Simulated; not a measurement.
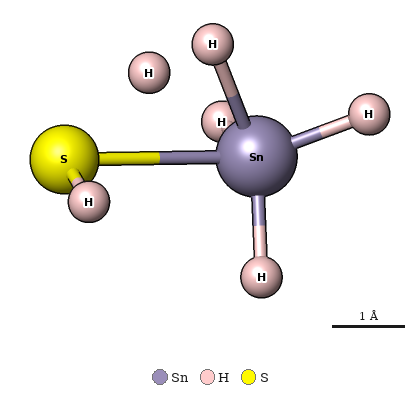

The structure as given in the input (ball-and-stick view, seen at a tilt). Sticks mark near contacts. Bond lengths as drawn: H–S 1.35 Å, H–Sn 1.71 to 2.04 Å and S–Sn 2.86 Å.

Molecular dynamics, with input and output: SnH₆S (part 1 of 5)

SnH₆S, computed with RKS B3LYP/def2-SVP.

It belongs to a series of runs on one base structure; here: dynamics from the highest image of the converged band.

## Input file
```yaml
crystal:
  periodic: [false, false, false]
  atoms:
    - { symbol: Sn, position_ang: [-0.188723, 0.019617, -0.234142] }
    - { symbol: H, position_ang: [-0.307669, 0.179876, 1.799508] }
    - { symbol: H, position_ang: [1.464416, -0.399086, 0.097093] }
    - { symbol: H, position_ang: [-0.334123, 1.650499, -0.724901] }
    - { symbol: H, position_ang: [-0.741493, -1.174069, -1.346461] }
    - { symbol: S, position_ang: [-2.802995, 0.014714, 0.930618] }
    - { symbol: H, position_ang: [-2.78855, -1.325675, 1.128056] }
    - { symbol: H, position_ang: [-1.286463, 0.161323, 1.739229] }
basis:
  gaussian: { orbitals: def2-SVP }
hamiltonian:
  xc: b3lyp
md:
  timestep: 0.5
  n_steps: 200
  ensemble: nve
  temperature: 300.0
  initial_velocities: maxwell_boltzmann
  seed: 8306
```

Launched with:
```bash
dft run input.yaml --threads 1 --pin off --max-ram 2048MiB --backend cpu --events-out ev --progress --plain --runs-dir out
```

## The program's output
```
Engine: dft, x86_64-unknown-linux-gnu
Functional definition: B3LYP
  parameter a0 = 0.2
  parameter ax = 0.72
  parameter ac = 0.81
  exchange = (1 - a0 - ax)*slater_x + ax*b88_x + a0*exact_x
  correlation = (1 - ac)*vwn_rpa_c + ac*lyp_c
871 factors; integrals over basis functions are off by at most 4.8e-4 eV
mean field evaluation 1: about -16760.0342 eV, gradient 1.6e1 eV
mean field evaluation 2: about -16759.3846 eV, gradient 2.1e1 eV
mean field evaluation 4: about -16760.8861 eV, gradient 8.0e-1 eV
mean field evaluation 8: about -16760.8844 eV, gradient 6.3e-3 eV
mean field -16760.88437776 eV, -615.9511399471 hartree, gradient 2.6e-5 eV, S^2 0.000000; 0 other end points of the search recorded, 0 dependent functions left out
the calculation of the forces begins
reference -16760.88463498 eV, -615.9511494000 hartree; 22, 22 occupied and 52, 52 virtual orbitals, 871 factors
md step     0: t =     0.00 fs  T =   300.0 K  F+E_penalty+E_count = -16760.88437776 eV  E_kin = 0.232668 eV  conserved = -16760.65170976 eV  (23 SCF iters)
these checks for a lower state are left out or cut short: starts, cluster_reference, orbital_swaps, neighbouring_geometries, increment
871 factors; integrals over basis functions are off by at most 4.9e-4 eV
mean field evaluation 16: about -16760.8858 eV, gradient 4.3e-3 eV
mean field -16760.88209924 eV, -615.9510562132 hartree, gradient 6.3e-5 eV, S^2 0.000000; 0 other end points of the search recorded, 0 dependent functions left out
the calculation of the forces begins
reference -16760.88235653 eV, -615.9510656685 hartree; 22, 22 occupied and 52, 52 virtual orbitals, 871 factors
md step     1: t =     0.50 fs  T =   297.1 K  F+E_penalty+E_count = -16760.88209924 eV  E_kin = 0.230407 eV  conserved = -16760.65169182 eV  (24 SCF iters)
[... from here on the SCF iterations and repeated set-up lines of each step are left out, up to the last step ...]
md step     2: t =     1.00 fs  T =   289.2 K  F+E_penalty+E_count = -16760.87589492 eV  E_kin = 0.224263 eV  conserved = -16760.65163158 eV  (24 SCF iters)
md step     3: t =     1.50 fs  T =   277.5 K  F+E_penalty+E_count = -16760.86674658 eV  E_kin = 0.215204 eV  conserved = -16760.65154293 eV  (24 SCF iters)
md step     4: t =     2.00 fs  T =   263.9 K  F+E_penalty+E_count = -16760.85609380 eV  E_kin = 0.204652 eV  conserved = -16760.65144192 eV  (24 SCF iters)
md step     5: t =     2.50 fs  T =   250.4 K  F+E_penalty+E_count = -16760.84557749 eV  E_kin = 0.194234 eV  conserved = -16760.65134390 eV  (24 SCF iters)
md step     6: t =     3.00 fs  T =   239.2 K  F+E_penalty+E_count = -16760.83679095 eV  E_kin = 0.185529 eV  conserved = -16760.65126204 eV  (24 SCF iters)
md step     7: t =     3.50 fs  T =   231.9 K  F+E_penalty+E_count = -16760.83106414 eV  E_kin = 0.179857 eV  conserved = -16760.65120668 eV  (24 SCF iters)
md step     8: t =     4.00 fs  T =   229.7 K  F+E_penalty+E_count = -16760.82929466 eV  E_kin = 0.178110 eV  conserved = -16760.65118481 eV  (24 SCF iters)
md step     9: t =     4.50 fs  T =   232.9 K  F+E_penalty+E_count = -16760.83183631 eV  E_kin = 0.180637 eV  conserved = -16760.65119904 eV  (24 SCF iters)
md step    10: t =     5.00 fs  T =   241.4 K  F+E_penalty+E_count = -16760.83846069 eV  E_kin = 0.187214 eV  conserved = -16760.65124649 eV  (24 SCF iters)
md step    11: t =     5.50 fs  T =   254.1 K  F+E_penalty+E_count = -16760.84841071 eV  E_kin = 0.197093 eV  conserved = -16760.65131764 eV  (24 SCF iters)
md step    12: t =     6.00 fs  T =   269.7 K  F+E_penalty+E_count = -16760.86056122 eV  E_kin = 0.209165 eV  conserved = -16760.65139598 eV  (24 SCF iters)
md step    13: t =     6.50 fs  T =   286.5 K  F+E_penalty+E_count = -16760.87368494 eV  E_kin = 0.222225 eV  conserved = -16760.65146022 eV  (24 SCF iters)
md step    14: t =     7.00 fs  T =   303.4 K  F+E_penalty+E_count = -16760.88678932 eV  E_kin = 0.235300 eV  conserved = -16760.65148909 eV  (24 SCF iters)
md step    15: t =     7.50 fs  T =   319.7 K  F+E_penalty+E_count = -16760.89945123 eV  E_kin = 0.247984 eV  conserved = -16760.65146735 eV  (24 SCF iters)
md step    16: t =     8.00 fs  T =   336.1 K  F+E_penalty+E_count = -16760.91204936 eV  E_kin = 0.260656 eV  conserved = -16760.65139325 eV  (24 SCF iters)
md step    17: t =     8.50 fs  T =   353.9 K  F+E_penalty+E_count = -16760.92578812 eV  E_kin = 0.274506 eV  conserved = -16760.65128212 eV  (24 SCF iters)
md step    18: t =     9.00 fs  T =   375.6 K  F+E_penalty+E_count = -16760.94245398 eV  E_kin = 0.291288 eV  conserved = -16760.65116590 eV  (24 SCF iters)
md step    19: t =     9.50 fs  T =   403.4 K  F+E_penalty+E_count = -16760.96392676 eV  E_kin = 0.312843 eV  conserved = -16760.65108393 eV  (24 SCF iters)
md step    20: t =    10.00 fs  T =   439.0 K  F+E_penalty+E_count = -16760.99157972 eV  E_kin = 0.340510 eV  conserved = -16760.65107011 eV  (23 SCF iters)
md step    21: t =    10.50 fs  T =   483.0 K  F+E_penalty+E_count = -16761.02577026 eV  E_kin = 0.374631 eV  conserved = -16760.65113896 eV  (25 SCF iters)
md step    22: t =    11.00 fs  T =   534.3 K  F+E_penalty+E_count = -16761.06562625 eV  E_kin = 0.414349 eV  conserved = -16760.65127741 eV  (26 SCF iters)
md step    23: t =    11.50 fs  T =   590.3 K  F+E_penalty+E_count = -16761.10925083 eV  E_kin = 0.457806 eV  conserved = -16760.65144516 eV  (26 SCF iters)
md step    24: t =    12.00 fs  T =   648.2 K  F+E_penalty+E_count = -16761.15433805 eV  E_kin = 0.502753 eV  conserved = -16760.65158475 eV  (26 SCF iters)
md step    25: t =    12.50 fs  T =   705.8 K  F+E_penalty+E_count = -16761.19903413 eV  E_kin = 0.547391 eV  conserved = -16760.65164337 eV  (26 SCF iters)
md step    26: t =    13.00 fs  T =   762.2 K  F+E_penalty+E_count = -16761.24270421 eV  E_kin = 0.591101 eV  conserved = -16760.65160310 eV  (26 SCF iters)
md step    27: t =    13.50 fs  T =   818.3 K  F+E_penalty+E_count = -16761.28615522 eV  E_kin = 0.634653 eV  conserved = -16760.65150233 eV  (26 SCF iters)
md step    28: t =    14.00 fs  T =   876.3 K  F+E_penalty+E_count = -16761.33102210 eV  E_kin = 0.679601 eV  conserved = -16760.65142124 eV  (26 SCF iters)
md step    29: t =    14.50 fs  T =   937.6 K  F+E_penalty+E_count = -16761.37856646 eV  E_kin = 0.727141 eV  conserved = -16760.65142566 eV  (26 SCF iters)
md step    30: t =    15.00 fs  T =  1002.1 K  F+E_penalty+E_count = -16761.42871590 eV  E_kin = 0.777200 eV  conserved = -16760.65151550 eV  (26 SCF iters)
md step    31: t =    15.50 fs  T =  1068.2 K  F+E_penalty+E_count = -16761.48009154 eV  E_kin = 0.828465 eV  conserved = -16760.65162611 eV  (26 SCF iters)
md step    32: t =    16.00 fs  T =  1133.7 K  F+E_penalty+E_count = -16761.53096109 eV  E_kin = 0.879272 eV  conserved = -16760.65168891 eV  (25 SCF iters)
md step    33: t =    16.50 fs  T =  1197.3 K  F+E_penalty+E_count = -16761.58028176 eV  E_kin = 0.928601 eV  conserved = -16760.65168047 eV  (26 SCF iters)
md step    34: t =    17.00 fs  T =  1259.0 K  F+E_penalty+E_count = -16761.62808738 eV  E_kin = 0.976460 eV  conserved = -16760.65162747 eV  (26 SCF iters)
md step    35: t =    17.50 fs  T =  1319.7 K  F+E_penalty+E_count = -16761.67510374 eV  E_kin = 1.023523 eV  conserved = -16760.65158051 eV  (26 SCF iters)
md step    36: t =    18.00 fs  T =  1380.2 K  F+E_penalty+E_count = -16761.72197518 eV  E_kin = 1.070391 eV  conserved = -16760.65158373 eV  (26 SCF iters)
md step    37: t =    18.50 fs  T =  1440.2 K  F+E_penalty+E_count = -16761.76857909 eV  E_kin = 1.116925 eV  conserved = -16760.65165418 eV  (26 SCF iters)
md step    38: t =    19.00 fs  T =  1498.3 K  F+E_penalty+E_count = -16761.81376112 eV  E_kin = 1.161988 eV  conserved = -16760.65177320 eV  (24 SCF iters)
md step    39: t =    19.50 fs  T =  1552.1 K  F+E_penalty+E_count = -16761.85564114 eV  E_kin = 1.203754 eV  conserved = -16760.65188725 eV  (26 SCF iters)
md step    40: t =    20.00 fs  T =  1599.5 K  F+E_penalty+E_count = -16761.89246441 eV  E_kin = 1.240541 eV  conserved = -16760.65192323 eV  (26 SCF iters)
md step    41: t =    20.50 fs  T =  1640.0 K  F+E_penalty+E_count = -16761.92373021 eV  E_kin = 1.271905 eV  conserved = -16760.65182523 eV  (26 SCF iters)
md step    42: t =    21.00 fs  T =  1675.4 K  F+E_penalty+E_count = -16761.95101156 eV  E_kin = 1.299408 eV  conserved = -16760.65160340 eV  (26 SCF iters)
md step    43: t =    21.50 fs  T =  1710.2 K  F+E_penalty+E_count = -16761.97773154 eV  E_kin = 1.326372 eV  conserved = -16760.65135967 eV  (26 SCF iters)
md step    44: t =    22.00 fs  T =  1748.9 K  F+E_penalty+E_count = -16762.00759414 eV  E_kin = 1.356359 eV  conserved = -16760.65123482 eV  (25 SCF iters)
md step    45: t =    22.50 fs  T =  1793.8 K  F+E_penalty+E_count = -16762.04247312 eV  E_kin = 1.391169 eV  conserved = -16760.65130376 eV  (26 SCF iters)
md step    46: t =    23.00 fs  T =  1843.6 K  F+E_penalty+E_count = -16762.08130543 eV  E_kin = 1.429792 eV  conserved = -16760.65151328 eV  (26 SCF iters)
md step    47: t =    23.50 fs  T =  1894.3 K  F+E_penalty+E_count = -16762.12087239 eV  E_kin = 1.469139 eV  conserved = -16760.65173362 eV  (26 SCF iters)
md step    48: t =    24.00 fs  T =  1941.7 K  F+E_penalty+E_count = -16762.15775294 eV  E_kin = 1.505895 eV  conserved = -16760.65185816 eV  (26 SCF iters)
md step    49: t =    24.50 fs  T =  1983.2 K  F+E_penalty+E_count = -16762.18995880 eV  E_kin = 1.538096 eV  conserved = -16760.65186272 eV  (26 SCF iters)
md step    50: t =    25.00 fs  T =  2018.6 K  F+E_penalty+E_count = -16762.21735963 eV  E_kin = 1.565570 eV  conserved = -16760.65178935 eV  (26 SCF iters)
md step    51: t =    25.50 fs  T =  2049.3 K  F+E_penalty+E_count = -16762.24106666 eV  E_kin = 1.589362 eV  conserved = -16760.65170495 eV  (26 SCF iters)
md step    52: t =    26.00 fs  T =  2076.9 K  F+E_penalty+E_count = -16762.26241521 eV  E_kin = 1.610757 eV  conserved = -16760.65165848 eV  (26 SCF iters)
md step    53: t =    26.50 fs  T =  2102.3 K  F+E_penalty+E_count = -16762.28215582 eV  E_kin = 1.630486 eV  conserved = -16760.65166961 eV  (26 SCF iters)
md step    54: t =    27.00 fs  T =  2125.5 K  F+E_penalty+E_count = -16762.30015724 eV  E_kin = 1.648439 eV  conserved = -16760.65171836 eV  (26 SCF iters)
md step    55: t =    27.50 fs  T =  2145.5 K  F+E_penalty+E_count = -16762.31574161 eV  E_kin = 1.663991 eV  conserved = -16760.65175066 eV  (26 SCF iters)
md step    56: t =    28.00 fs  T =  2162.1 K  F+E_penalty+E_count = -16762.32853131 eV  E_kin = 1.676825 eV  conserved = -16760.65170625 eV  (26 SCF iters)
md step    57: t =    28.50 fs  T =  2176.2 K  F+E_penalty+E_count = -16762.33934979 eV  E_kin = 1.687783 eV  conserved = -16760.65156632 eV  (23 SCF iters)
md step    58: t =    29.00 fs  T =  2190.7 K  F+E_penalty+E_count = -16762.35043870 eV  E_kin = 1.699044 eV  conserved = -16760.65139439 eV  (26 SCF iters)
md step    59: t =    29.50 fs  T =  2208.9 K  F+E_penalty+E_count = -16762.36444536 eV  E_kin = 1.713135 eV  conserved = -16760.65131077 eV  (26 SCF iters)
md step    60: t =    30.00 fs  T =  2232.2 K  F+E_penalty+E_count = -16762.38261001 eV  E_kin = 1.731214 eV  conserved = -16760.65139642 eV  (27 SCF iters)
md step    61: t =    30.50 fs  T =  2259.0 K  F+E_penalty+E_count = -16762.40359133 eV  E_kin = 1.751981 eV  conserved = -16760.65161068 eV  (28 SCF iters)
md step    62: t =    31.00 fs  T =  2285.1 K  F+E_penalty+E_count = -16762.42406818 eV  E_kin = 1.772242 eV  conserved = -16760.65182623 eV  (28 SCF iters)
md step    63: t =    31.50 fs  T =  2306.4 K  F+E_penalty+E_count = -16762.44064823 eV  E_kin = 1.788715 eV  conserved = -16760.65193293 eV  (27 SCF iters)
md step    64: t =    32.00 fs  T =  2320.5 K  F+E_penalty+E_count = -16762.45157302 eV  E_kin = 1.799670 eV  conserved = -16760.65190285 eV  (25 SCF iters)
md step    65: t =    32.50 fs  T =  2327.9 K  F+E_penalty+E_count = -16762.45719602 eV  E_kin = 1.805414 eV  conserved = -16760.65178203 eV  (24 SCF iters)
md step    66: t =    33.00 fs  T =  2330.8 K  F+E_penalty+E_count = -16762.45931336 eV  E_kin = 1.807669 eV  conserved = -16760.65164409 eV  (25 SCF iters)
md step    67: t =    33.50 fs  T =  2331.8 K  F+E_penalty+E_count = -16762.46002022 eV  E_kin = 1.808469 eV  conserved = -16760.65155168 eV  (24 SCF iters)
md step    68: t =    34.00 fs  T =  2332.7 K  F+E_penalty+E_count = -16762.46070683 eV  E_kin = 1.809168 eV  conserved = -16760.65153859 eV  (24 SCF iters)
md step    69: t =    34.50 fs  T =  2333.7 K  F+E_penalty+E_count = -16762.46152945 eV  E_kin = 1.809929 eV  conserved = -16760.65160010 eV  (25 SCF iters)
md step    70: t =    35.00 fs  T =  2333.6 K  F+E_penalty+E_count = -16762.46150908 eV  E_kin = 1.809817 eV  conserved = -16760.65169229 eV  (24 SCF iters)
md step    71: t =    35.50 fs  T =  2330.6 K  F+E_penalty+E_count = -16762.45925300 eV  E_kin = 1.807507 eV  conserved = -16760.65174569 eV  (28 SCF iters)
md step    72: t =    36.00 fs  T =  2323.9 K  F+E_penalty+E_count = -16762.45401095 eV  E_kin = 1.802300 eV  conserved = -16760.65171061 eV  (27 SCF iters)
md step    73: t =    36.50 fs  T =  2314.1 K  F+E_penalty+E_count = -16762.44637116 eV  E_kin = 1.794761 eV  conserved = -16760.65161049 eV  (28 SCF iters)
md step    74: t =    37.00 fs  T =  2303.3 K  F+E_penalty+E_count = -16762.43787552 eV  E_kin = 1.786341 eV  conserved = -16760.65153456 eV  (28 SCF iters)
md step    75: t =    37.50 fs  T =  2292.7 K  F+E_penalty+E_count = -16762.42966641 eV  E_kin = 1.778105 eV  conserved = -16760.65156113 eV  (25 SCF iters)
md step    76: t =    38.00 fs  T =  2281.8 K  F+E_penalty+E_count = -16762.42133502 eV  E_kin = 1.769661 eV  conserved = -16760.65167374 eV  (28 SCF iters)
md step    77: t =    38.50 fs  T =  2268.6 K  F+E_penalty+E_count = -16762.41117934 eV  E_kin = 1.759410 eV  conserved = -16760.65176944 eV  (28 SCF iters)
md step    78: t =    39.00 fs  T =  2251.2 K  F+E_penalty+E_count = -16762.39773163 eV  E_kin = 1.745977 eV  conserved = -16760.65175486 eV  (28 SCF iters)
md step    79: t =    39.50 fs  T =  2230.1 K  F+E_penalty+E_count = -16762.38118487 eV  E_kin = 1.729567 eV  conserved = -16760.65161753 eV  (28 SCF iters)
md step    80: t =    40.00 fs  T =  2207.7 K  F+E_penalty+E_count = -16762.36362073 eV  E_kin = 1.712199 eV  conserved = -16760.65142189 eV  (27 SCF iters)
md step    81: t =    40.50 fs  T =  2187.8 K  F+E_penalty+E_count = -16762.34805850 eV  E_kin = 1.696801 eV  conserved = -16760.65125720 eV  (27 SCF iters)
md step    82: t =    41.00 fs  T =  2173.8 K  F+E_penalty+E_count = -16762.33707097 eV  E_kin = 1.685879 eV  conserved = -16760.65119203 eV  (27 SCF iters)
md step    83: t =    41.50 fs  T =  2166.7 K  F+E_penalty+E_count = -16762.33169400 eV  E_kin = 1.680444 eV  conserved = -16760.65125046 eV  (28 SCF iters)
md step    84: t =    42.00 fs  T =  2165.7 K  F+E_penalty+E_count = -16762.33103366 eV  E_kin = 1.679627 eV  conserved = -16760.65140715 eV  (28 SCF iters)
md step    85: t =    42.50 fs  T =  2167.6 K  F+E_penalty+E_count = -16762.33267289 eV  E_kin = 1.681079 eV  conserved = -16760.65159350 eV  (25 SCF iters)
md step    86: t =    43.00 fs  T =  2168.8 K  F+E_penalty+E_count = -16762.33376380 eV  E_kin = 1.682043 eV  conserved = -16760.65172054 eV  (27 SCF iters)
md step    87: t =    43.50 fs  T =  2167.1 K  F+E_penalty+E_count = -16762.33240434 eV  E_kin = 1.680678 eV  conserved = -16760.65172592 eV  (28 SCF iters)
md step    88: t =    44.00 fs  T =  2162.2 K  F+E_penalty+E_count = -16762.32856659 eV  E_kin = 1.676943 eV  conserved = -16760.65162326 eV  (27 SCF iters)
md step    89: t =    44.50 fs  T =  2156.3 K  F+E_penalty+E_count = -16762.32385611 eV  E_kin = 1.672351 eV  conserved = -16760.65150479 eV  (27 SCF iters)
md step    90: t =    45.00 fs  T =  2151.5 K  F+E_penalty+E_count = -16762.32010886 eV  E_kin = 1.668640 eV  conserved = -16760.65146889 eV  (28 SCF iters)
md step    91: t =    45.50 fs  T =  2148.7 K  F+E_penalty+E_count = -16762.31793365 eV  E_kin = 1.666408 eV  conserved = -16760.65152570 eV  (28 SCF iters)
md step    92: t =    46.00 fs  T =  2146.8 K  F+E_penalty+E_count = -16762.31655983 eV  E_kin = 1.664972 eV  conserved = -16760.65158768 eV  (29 SCF iters)
md step    93: t =    46.50 fs  T =  2144.9 K  F+E_penalty+E_count = -16762.31510105 eV  E_kin = 1.663537 eV  conserved = -16760.65156410 eV  (29 SCF iters)
md step    94: t =    47.00 fs  T =  2143.6 K  F+E_penalty+E_count = -16762.31391828 eV  E_kin = 1.662477 eV  conserved = -16760.65144174 eV  (25 SCF iters)
md step    95: t =    47.50 fs  T =  2145.0 K  F+E_penalty+E_count = -16762.31485428 eV  E_kin = 1.663567 eV  conserved = -16760.65128683 eV  (29 SCF iters)
md step    96: t =    48.00 fs  T =  2152.1 K  F+E_penalty+E_count = -16762.32026566 eV  E_kin = 1.669077 eV  conserved = -16760.65118871 eV  (29 SCF iters)
md step    97: t =    48.50 fs  T =  2166.8 K  F+E_penalty+E_count = -16762.33165596 eV  E_kin = 1.680448 eV  conserved = -16760.65120780 eV  (29 SCF iters)
md step    98: t =    49.00 fs  T =  2188.6 K  F+E_penalty+E_count = -16762.34872638 eV  E_kin = 1.697375 eV  conserved = -16760.65135098 eV  (29 SCF iters)
md step    99: t =    49.50 fs  T =  2214.8 K  F+E_penalty+E_count = -16762.36925059 eV  E_kin = 1.717678 eV  conserved = -16760.65157252 eV  (28 SCF iters)
md step   100: t =    50.00 fs  T =  2241.0 K  F+E_penalty+E_count = -16762.38978539 eV  E_kin = 1.737995 eV  conserved = -16760.65179055 eV  (29 SCF iters)
md step   101: t =    50.50 fs  T =  2263.0 K  F+E_penalty+E_count = -16762.40696850 eV  E_kin = 1.755055 eV  conserved = -16760.65191326 eV  (28 SCF iters)
md step   102: t =    51.00 fs  T =  2278.4 K  F+E_penalty+E_count = -16762.41895405 eV  E_kin = 1.767073 eV  conserved = -16760.65188097 eV  (28 SCF iters)
md step   103: t =    51.50 fs  T =  2288.1 K  F+E_penalty+E_count = -16762.42630159 eV  E_kin = 1.774587 eV  conserved = -16760.65171457 eV  (29 SCF iters)
md step   104: t =    52.00 fs  T =  2295.2 K  F+E_penalty+E_count = -16762.43161016 eV  E_kin = 1.780086 eV  conserved = -16760.65152455 eV  (28 SCF iters)
md step   105: t =    52.50 fs  T =  2303.4 K  F+E_penalty+E_count = -16762.43782653 eV  E_kin = 1.786387 eV  conserved = -16760.65143948 eV  (28 SCF iters)
md step   106: t =    53.00 fs  T =  2314.2 K  F+E_penalty+E_count = -16762.44630931 eV  E_kin = 1.794807 eV  conserved = -16760.65150241 eV  (27 SCF iters)
md step   107: t =    53.50 fs  T =  2326.8 K  F+E_penalty+E_count = -16762.45618087 eV  E_kin = 1.804543 eV  conserved = -16760.65163792 eV  (27 SCF iters)
md step   108: t =    54.00 fs  T =  2338.6 K  F+E_penalty+E_count = -16762.46542471 eV  E_kin = 1.813693 eV  conserved = -16760.65173141 eV  (28 SCF iters)
md step   109: t =    54.50 fs  T =  2347.8 K  F+E_penalty+E_count = -16762.47260144 eV  E_kin = 1.820876 eV  conserved = -16760.65172575 eV  (27 SCF iters)
md step   110: t =    55.00 fs  T =  2354.6 K  F+E_penalty+E_count = -16762.47774894 eV  E_kin = 1.826101 eV  conserved = -16760.65164767 eV  (27 SCF iters)
md step   111: t =    55.50 fs  T =  2360.2 K  F+E_penalty+E_count = -16762.48202722 eV  E_kin = 1.830460 eV  conserved = -16760.65156750 eV  (28 SCF iters)
md step   112: t =    56.00 fs  T =  2366.2 K  F+E_penalty+E_count = -16762.48665492 eV  E_kin = 1.835105 eV  conserved = -16760.65154958 eV  (25 SCF iters)
md step   113: t =    56.50 fs  T =  2372.8 K  F+E_penalty+E_count = -16762.49190639 eV  E_kin = 1.840286 eV  conserved = -16760.65162040 eV  (27 SCF iters)
md step   114: t =    57.00 fs  T =  2378.8 K  F+E_penalty+E_count = -16762.49668512 eV  E_kin = 1.844925 eV  conserved = -16760.65175965 eV  (28 SCF iters)
```

Cost: the B3LYP/def2-SVP dynamics run behind this (8 atoms in its input) took 5.9 min on one thread of Intel Xeon 6975P-C (Granite Rapids), with a peak memory of 0.16 GiB. The host was shared with other jobs. The program was a development build.
